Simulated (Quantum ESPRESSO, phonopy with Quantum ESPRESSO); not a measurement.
# TlOs (Pm-3m): linear response and finite displacements

Wanted: force constants of TlOs (Pm-3m) by two methods.

Program: Quantum ESPRESSO 7.5. Level of theory: DFT LDA, scalar-relativistic, plane waves, JTH PAW pseudopotentials. Results are calculated unless marked as measured.

The structure was built from a prototype and need not be the compound's stable phase.

## Step 1: Starting point

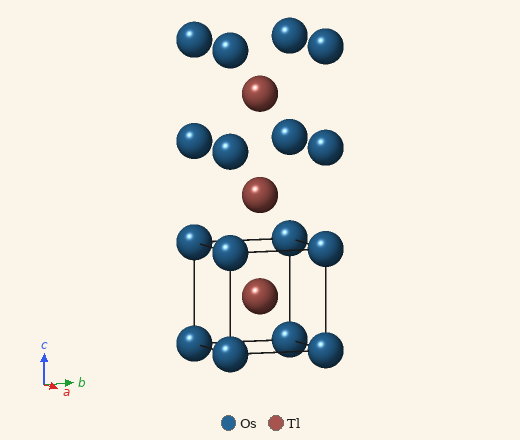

Start, viewed slightly off an axis; osmium blue, thallium brown. 1×1×3 cells are drawn. Some periodic images of atoms are drawn too.

Structure file:

```cif
data_structure
_symmetry_space_group_name_H-M 'P 1'
_symmetry_Int_Tables_number 1
_cell_length_a 3.4467
_cell_length_b 3.4467
_cell_length_c 3.4467
_cell_angle_alpha 90.000
_cell_angle_beta 90.000
_cell_angle_gamma 90.000
_cell_volume 40.94
loop_
_atom_site_label
_atom_site_type_symbol
_atom_site_fract_x
_atom_site_fract_y
_atom_site_fract_z
_atom_site_occupancy
Os1 Os 0.00000 0.00000 0.00000 1
Tl2 Tl 0.50000 0.50000 0.50000 1
```

## Step 2: A first look

A cheap run with smearing and empty bands tells whether the crystal has a gap, which decides between fixed occupations and smearing later on.

probe.in

```
 &control
    calculation='scf',
    prefix='x',
    outdir='./tmp',
    pseudo_dir='./pseudo',
    tprnfor=.true.,
    tstress=.true.,
    verbosity='high',
 /
 &system
    ibrav=1,
    celldm(1)=6.51327115,
    nat=2,
    ntyp=2,
    ecutwfc=40.0,
    ecutrho=200.0,
    occupations='smearing',
    smearing='gaussian',
    degauss=0.01,
 /
 &electrons
    conv_thr=1.0d-07,
    mixing_beta=0.7,
    electron_maxstep=100,
 /
ATOMIC_SPECIES
 Os    190.2300  Os.upf
 Tl    204.3800  Tl.upf
ATOMIC_POSITIONS crystal
 Os     0.000000000   0.000000000   0.000000000
 Tl     0.500000000   0.500000000   0.500000000
K_POINTS automatic
 6 6 6 0 0 0
```

Started as:

```
$ OMP_NUM_THREADS=1 mpirun -n 4 pw.x -nk 4 -in probe.in > probe.out
```

The log of the run:

```text
[banners, grids, parts of the stress and lines that vanish by symmetry left out]
Program PWSCF v.7.5
     file Os.upf: wavefunction(s)  6S 0S 0P 0P 5D 0D renormalized
     file Tl.upf: wavefunction(s)  0S 6P 0P 5D 0D renormalized
[...]
kinetic-energy cutoff     =      40.0000  Ry
     charge density cutoff     =     200.0000  Ry
     scf convergence threshold =      1.0E-07
[...]
Exchange-correlation= SLA PW NOGX NOGC
                           (   1   4   0   0   0   0   0)
[...]
48 Sym. Ops., with inversion, found
[...]
(     0          1          0      )
                  (     0          0          1      )
[...]
(  0.0000000  1.0000000  0.0000000 )
                  (  0.0000000  0.0000000  1.0000000 )
[...]
(     0         -1          0      )
[...]
(  0.0000000 -1.0000000  0.0000000 )
[...]
(     0          0          1      )
                  (     1          0          0      )
[...]
( -1.0000000  0.0000000  0.0000000 )
                  (  0.0000000  1.0000000  0.0000000 )
[...]
number of k points=    20  Gaussian smearing, width (Ry)=  0.0100
[...]
End of self-consistent calculation
[...]
the Fermi energy is    12.3053 ev
!    total energy              =   -1492.88068634 Ry
[...]
convergence has been achieved in   7 iterations
[...]
atom    1 type  1   force =     0.00000000    0.00000000    0.00000000
     atom    2 type  2   force =     0.00000000    0.00000000    0.00000000
[...]
Total force =     0.000000     Total SCF correction =     0.000000
[...]
total   stress  (Ry/bohr**3)                   (kbar)     P=     -235.81
[...]
XML data file, charge density, pseudopotentials, collected wavefunctions

   JOB DONE.
```

Elapsed: 2.8 s, on 4 MPI ranks of Arm Neoverse V2, shared host; 11 s of CPU time.

This step gave:

* volume per atom: 20.47 Å³
* pressure: -23.58 GPa
* gap on the k-mesh: 0 eV

No gap opens on this mesh, so smearing is kept; the start stands at -24 GPa.

## Step 3: Relaxation

The relaxation runs at a cutoff a fifth above that of the response, since stress converges more slowly with the basis than frequencies do. Forces and stress are brought to rest with tight thresholds.

relax.in

```
 &control
    calculation='vc-relax',
    prefix='x',
    outdir='./tmp',
    pseudo_dir='./pseudo',
    tprnfor=.true.,
    tstress=.true.,
    forc_conv_thr=2.0d-05,
    etot_conv_thr=1.0d-07,
    nstep=40,
 /
 &system
    ibrav=1,
    celldm(1)=6.51327115,
    nat=2,
    ntyp=2,
    ecutwfc=48,
    ecutrho=240.0,
    occupations='smearing',
    smearing='mv',
    degauss=0.02,
 /
 &electrons
    conv_thr=1.0d-11,
    mixing_beta=0.7,
    electron_maxstep=100,
 /
 &ions
 /
 &cell
    press_conv_thr=0.2,
 /
ATOMIC_SPECIES
 Os    190.2300  Os.upf
 Tl    204.3800  Tl.upf
ATOMIC_POSITIONS crystal
 Os     0.000000000   0.000000000   0.000000000
 Tl     0.500000000   0.500000000   0.500000000
K_POINTS automatic
 10 10 10 0 0 0
```

Started as:

```
$ OMP_NUM_THREADS=1 mpirun -n 4 pw.x -nk 4 -in relax.in > relax.out
```

The log of the run:

```text
[banners, grids, parts of the stress and lines that vanish by symmetry left out]
[banner, memory and clock lines left out]
Program PWSCF v.7.5

[...]
kinetic-energy cutoff     =      48.0000  Ry
     charge density cutoff     =     240.0000  Ry
     scf convergence threshold =      1.0E-11
[...]
energy convergence thresh.=      1.0E-07
     force convergence thresh. =      2.0E-05
     press convergence thresh. =      2.0E-01
     Exchange-correlation= SLA PW NOGX NOGC
                           (   1   4   0   0   0   0   0)
[...]
48 Sym. Ops., with inversion, found
[...]
number of k points=    56  Marzari-Vanderbilt smearing, width (Ry)=  0.0200
[...]
End of self-consistent calculation
[...]
the Fermi energy is    12.3803 ev
!    total energy              =   -1492.87915164 Ry
[...]
convergence has been achieved in  10 iterations
[...]
atom    1 type  1   force =     0.00000000    0.00000000    0.00000000
     atom    2 type  2   force =     0.00000000    0.00000000    0.00000000
     Total force =     0.000000     Total SCF correction =     0.000000
[...]
total   stress  (Ry/bohr**3)                   (kbar)     P=     -233.98
[...]
number of bfgs steps    =   0
[...]
CELL_PARAMETERS (alat=  6.51327115)
[...]
ATOMIC_POSITIONS (crystal)
Os               0.0000000000        0.0000000000        0.0000000000
Tl               0.5000000000        0.5000000000        0.5000000000
[...]
New effective cutoffs (rho, wfc):  259.38   52.05
[...]
c_bands:  1 eigenvalues not converged
     c_bands:  1 eigenvalues not converged
     c_bands:  1 eigenvalues not converged
[...]
End of self-consistent calculation
[...]
the Fermi energy is    14.7032 ev
!    total energy              =   -1492.91856715 Ry
[...]
convergence has been achieved in  19 iterations
[...]
atom    1 type  1   force =     0.00000000    0.00000000    0.00000000
     atom    2 type  2   force =     0.00000000    0.00000000    0.00000000
     Total force =     0.000000     Total SCF correction =     0.000000
[...]
total   stress  (Ry/bohr**3)                   (kbar)     P=     -112.59
[...]
number of bfgs steps    =   1
[...]
CELL_PARAMETERS (alat=  6.51327115)
[...]
ATOMIC_POSITIONS (crystal)
Os               0.0000000000        0.0000000000        0.0000000000
Tl               0.5000000000        0.5000000000        0.5000000000
[...]
New effective cutoffs (rho, wfc):  277.40   55.66
[...]
c_bands:  1 eigenvalues not converged
[...]
End of self-consistent calculation
[...]
the Fermi energy is    16.8665 ev
!    total energy              =   -1492.92249641 Ry
[...]
convergence has been achieved in  24 iterations
[...]
atom    1 type  1   force =     0.00000000    0.00000000    0.00000000
     atom    2 type  2   force =     0.00000000    0.00000000    0.00000000
     Total force =     0.000000     Total SCF correction =     0.000000
[...]
total   stress  (Ry/bohr**3)                   (kbar)     P=       84.45
[...]
number of bfgs steps    =   2
[...]
CELL_PARAMETERS (alat=  6.51327115)
[...]
ATOMIC_POSITIONS (crystal)
[...]
New effective cutoffs (rho, wfc):  269.75   54.13
[...]
total   stress  (Ry/bohr**3)                   (kbar)     P=      -10.73
[...]
number of bfgs steps    =   3
[...]
CELL_PARAMETERS (alat=  6.51327115)
[...]
ATOMIC_POSITIONS (crystal)
[...]
New effective cutoffs (rho, wfc):  270.62   54.30
[...]
End of self-consistent calculation
[...]
the Fermi energy is    16.0428 ev
!    total energy              =   -1492.92478207 Ry
[...]
convergence has been achieved in  18 iterations
[...]
atom    1 type  1   force =     0.00000000    0.00000000    0.00000000
     atom    2 type  2   force =     0.00000000    0.00000000    0.00000000
     Total force =     0.000000     Total SCF correction =     0.000000
[...]
total   stress  (Ry/bohr**3)                   (kbar)     P=       -0.83
[...]
number of bfgs steps    =   4
[...]
CELL_PARAMETERS (alat=  6.51327115)
[...]
ATOMIC_POSITIONS (crystal)
[...]
New effective cutoffs (rho, wfc):  270.69   54.32
[...]
End of self-consistent calculation
[...]
the Fermi energy is    16.0516 ev
!    total energy              =   -1492.92478232 Ry
[...]
convergence has been achieved in  20 iterations
[...]
atom    1 type  1   force =     0.00000000    0.00000000    0.00000000
     atom    2 type  2   force =     0.00000000    0.00000000    0.00000000
     Total force =     0.000000     Total SCF correction =     0.000000
[...]
total   stress  (Ry/bohr**3)                   (kbar)     P=        0.01
[...]
number of bfgs steps    =   5
[...]
small trust_radius: resetting bfgs history
[...]
CELL_PARAMETERS (alat=  6.51327115)
[...]
ATOMIC_POSITIONS (crystal)
[...]
New effective cutoffs (rho, wfc):  270.69   54.32
[...]
End of self-consistent calculation
[...]
the Fermi energy is    16.0515 ev
!    total energy              =   -1492.92478232 Ry
[...]
convergence has been achieved in  10 iterations
[...]
atom    1 type  1   force =     0.00000000    0.00000000    0.00000000
     atom    2 type  2   force =     0.00000000    0.00000000    0.00000000
     Total force =     0.000000     Total SCF correction =     0.000000
[...]
total   stress  (Ry/bohr**3)                   (kbar)     P=        0.00
[...]
bfgs converged in   7 scf cycles and   6 bfgs steps
[...]
End of BFGS Geometry Optimization
     Final enthalpy           =   -1492.9247823231 Ry
     File ./tmp/x.bfgs deleted, as requested
[...]
CELL_PARAMETERS (alat=  6.51327115)
[...]
ATOMIC_POSITIONS (crystal)
Os               0.0000000000        0.0000000000        0.0000000000
Tl               0.5000000000        0.5000000000        0.5000000000
[...]
Final scf calculation at the relaxed structure.
[...]
kinetic-energy cutoff     =      48.0000  Ry
     charge density cutoff     =     240.0000  Ry
     scf convergence threshold =      1.0E-13
[...]
press convergence thresh. =      2.0E-01
     Exchange-correlation= SLA PW NOGX NOGC
                           (   1   4   0   0   0   0   0)
[...]
48 Sym. Ops., with inversion, found
[...]
number of k points=    56  Marzari-Vanderbilt smearing, width (Ry)=  0.0200
[...]
c_bands:  1 eigenvalues not converged
     c_bands:  1 eigenvalues not converged
[...]
End of self-consistent calculation
[...]
the Fermi energy is    16.0518 ev
!    total energy              =   -1492.92348400 Ry
[...]
convergence has been achieved in  14 iterations
[...]
atom    1 type  1   force =     0.00000000    0.00000000    0.00000000
     atom    2 type  2   force =     0.00000000    0.00000000    0.00000000
     Total force =     0.000000     Total SCF correction =     0.000000
[...]
total   stress  (Ry/bohr**3)                   (kbar)     P=        1.38
[...]
XML data file, charge density, pseudopotentials, collected wavefunctions
```

The job ended after 67 s (4 MPI ranks; 4.5 min of CPU time).

The steps of the relaxation:

| step | energy less that of the first step (eV) | largest force (eV/Å) | pressure (GPa) | volume (Å³) |
| --- | --- | --- | --- | --- |
| 1 | 0.0000 | 0.0000 | -23.40 | 40.95 |
| 2 | -0.5363 | 0.0000 | -11.26 | 36.25 |
| 3 | -0.5897 | 0.0000 | 8.45 | 32.78 |
| 4 | -0.6202 | 0.0000 | -1.07 | 34.18 |
| 5 | -0.6208 | 0.0000 | -0.08 | 34.02 |
| 6 | -0.6208 | 0.0000 | 0.00 | 34.00 |
| 7 | -0.6208 | 0.0000 | 0.00 | 34.00 |
| 8 | -0.6032 | 0.0000 | 0.14 | 34.00 |

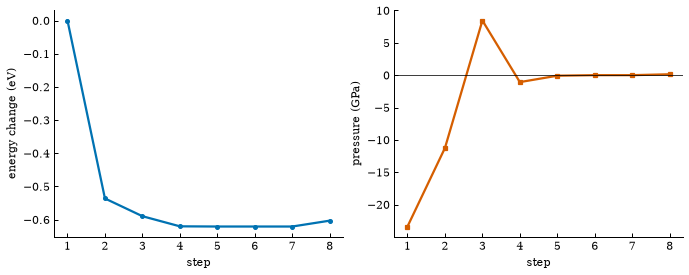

Energy and pressure along the relaxation.

| conventional cell, symmetrised | before | after | change |
| --- | --- | --- | --- |
| a (Å) | 3.447 | 3.240 | -6.0 % |
| b (Å) | 3.447 | 3.240 | -6.0 % |
| c (Å) | 3.447 | 3.240 | -6.0 % |
| volume (Å³/atom) | 20.47 | 17.00 | -17.0 % |

Final coordinates:

```
Os Tl
1.0
     3.23973    0.00000    0.00000
     0.00000    3.23973    0.00000
     0.00000    0.00000    3.23973
Os Tl
1 1
Direct
  0.00000 0.00000 0.00000
  0.50000 0.50000 0.50000
```

The last row of the table of steps is pw.x's closing run on a basis chosen anew for the final cell, so its energy can jump.

This step gave:

```
volume per atom : 17.00 Å³
pressure        : 0.1380 GPa
```

The volume changes by -17.0 % from the cell with which this run began.

## Step 4: Relaxation

A variable-cell run keeps the plane waves of its start, so its end shows a stress on a fresh basis; a second run from that cell removes it.

relax.in, as its differences from that of step 3:

```diff
@@ -13,3 +13,3 @@
     ibrav=1,
-    celldm(1)=6.51327115,
+    celldm(1)=6.12220543,
     nat=2,
```

The log of the run:

```text
[banners, grids, parts of the stress and lines that vanish by symmetry left out]
[banner, memory and clock lines left out]
Program PWSCF v.7.5

[...]
kinetic-energy cutoff     =      48.0000  Ry
     charge density cutoff     =     240.0000  Ry
     scf convergence threshold =      1.0E-11
[...]
energy convergence thresh.=      1.0E-07
     force convergence thresh. =      2.0E-05
     press convergence thresh. =      2.0E-01
     Exchange-correlation= SLA PW NOGX NOGC
                           (   1   4   0   0   0   0   0)
[...]
48 Sym. Ops., with inversion, found
[...]
number of k points=    56  Marzari-Vanderbilt smearing, width (Ry)=  0.0200
[...]
c_bands:  2 eigenvalues not converged
[...]
End of self-consistent calculation
[...]
the Fermi energy is    16.0518 ev
[...]
48 Sym. Ops., with inversion, found
[...]
number of k points=    56  Marzari-Vanderbilt smearing, width (Ry)=  0.0200
[...]
c_bands:  1 eigenvalues not converged
     c_bands:  3 eigenvalues not converged
     c_bands:  1 eigenvalues not converged
     c_bands:  1 eigenvalues not converged
     c_bands:  1 eigenvalues not converged
     c_bands:  1 eigenvalues not converged
     c_bands:  1 eigenvalues not converged
[...]
End of self-consistent calculation
[...]
the Fermi energy is    16.0375 ev
!    total energy              =   -1492.92348562 Ry
[...]
convergence has been achieved in  11 iterations
[...]
atom    1 type  1   force =     0.00000000    0.00000000    0.00000000
     atom    2 type  2   force =     0.00000000    0.00000000    0.00000000
     Total force =     0.000000     Total SCF correction =     0.000000
[...]
total   stress  (Ry/bohr**3)                   (kbar)     P=        0.03
[...]
XML data file, charge density, pseudopotentials, collected wavefunctions
```

Wall time 25 s (4 MPI ranks).

Little changed from the start: no atom moved by 0.005 Å and no cell edge by 0.1 %.

This step gave:

* volume per atom: 17.01 Å³
* pressure: 0.003000 GPa

## Step 5: Self-consistent run for the response

Perturbation theory inherits every error of the wavefunctions, so the threshold is set near the limit of the arithmetic. Smearing stays on, as the first look found no gap above 0.3 eV.

scf.in

```
 &control
    calculation='scf',
    prefix='x',
    outdir='./tmp',
    pseudo_dir='./pseudo',
    tprnfor=.true.,
    tstress=.true.,
 /
 &system
    ibrav=1,
    celldm(1)=6.12355061,
    nat=2,
    ntyp=2,
    ecutwfc=40.0,
    ecutrho=200.0,
    occupations='smearing',
    smearing='mv',
    degauss=0.02,
 /
 &electrons
    conv_thr=1.0d-12,
    mixing_beta=0.7,
    electron_maxstep=100,
 /
ATOMIC_SPECIES
 Os    190.2300  Os.upf
 Tl    204.3800  Tl.upf
ATOMIC_POSITIONS crystal
 Os     0.000000000   0.000000000   0.000000000
 Tl     0.500000000   0.500000000   0.500000000
K_POINTS automatic
 10 10 10 0 0 0
```

Started as:

```
$ OMP_NUM_THREADS=1 mpirun -n 4 pw.x -nk 4 -in scf.in > scf.out
```

The log of the run:

```text
[banners, grids, parts of the stress and lines that vanish by symmetry left out]
[banner, memory and clock lines left out]
Program PWSCF v.7.5

[...]
kinetic-energy cutoff     =      40.0000  Ry
     charge density cutoff     =     200.0000  Ry
     scf convergence threshold =      1.0E-12
[...]
Exchange-correlation= SLA PW NOGX NOGC
                           (   1   4   0   0   0   0   0)
[...]
48 Sym. Ops., with inversion, found
[...]
number of k points=    56  Marzari-Vanderbilt smearing, width (Ry)=  0.0200
[...]
c_bands:  1 eigenvalues not converged
[...]
c_bands:  1 eigenvalues not converged
     c_bands:  1 eigenvalues not converged
[...]
End of self-consistent calculation
[...]
the Fermi energy is    16.0377 ev
!    total energy              =   -1492.92287429 Ry
[...]
convergence has been achieved in  11 iterations
[...]
atom    1 type  1   force =     0.00000000    0.00000000    0.00000000
     atom    2 type  2   force =     0.00000000    0.00000000    0.00000000
     Total force =     0.000000     Total SCF correction =     0.000000
[...]
total   stress  (Ry/bohr**3)                   (kbar)     P=       -1.19
[...]
XML data file, charge density, pseudopotentials, collected wavefunctions
```

The job ended after 5.4 s (4 MPI ranks; 21 s of CPU time).

Read from the output:

```yaml
pressure: -0.119 GPa
```

The cell stands at -0.12 GPa, close enough for phonons.

(Continued in part 2 of 4.)

[Host names and launcher messages were left out of these logs when they were recorded.]

[Logs are printed without paths, hosts, clocks, repeated set-up lines and the standing remarks that a program may print on its own settings, such as how far it seeks lower states.]

[Hosts, paths, dates, database ids (printed as entryN), source tags and the programs' standing remarks are cut or masked in the printed files.]
